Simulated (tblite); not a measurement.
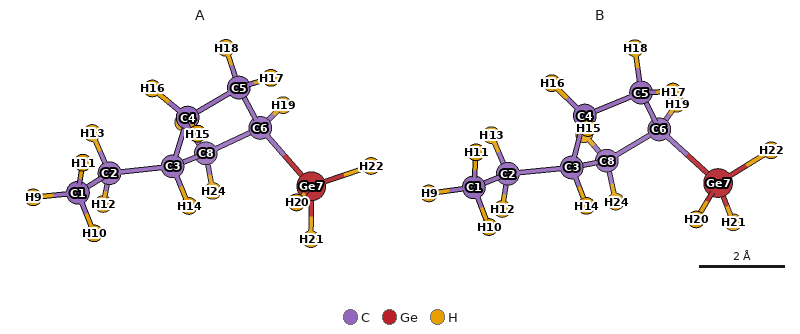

Two geometries of C7H16Ge, drawn at one scale. One is the start of a relaxation, the other its converged end. Style: ball-and-stick. Shown at a tilt.

Level of theory: tblite, GFN2-xTB geometry optimisation, gas phase. 

**Which one is relaxed?**

Structure A is the relaxed one. The largest move after the best rigid fit is that of an H atom, 0.87 Å. Largest moves by element: H 0.87 Å, Ge 0.26 Å, C 0.20 Å. Near-neighbour distances that change, for instance: Ge–H 1.556 → 1.499 Å, C–H 1.118 → 1.092 Å, C–C 1.552 → 1.526 Å, C–Ge 1.968 → 1.988 Å. Bond angles that change, for instance: H–Ge–H 109.5° → 105.8°, C–C–C 105.9° → 102.3°, C–Ge–H 109.8° → 113.2°. Among other motions, torsion angles change about C–Ge by about 25°. Over 147 geometry steps the energy falls by 23.4 kJ/mol. Cost: 1.3 s on 1 thread of Arm Neoverse V1 (shared host).
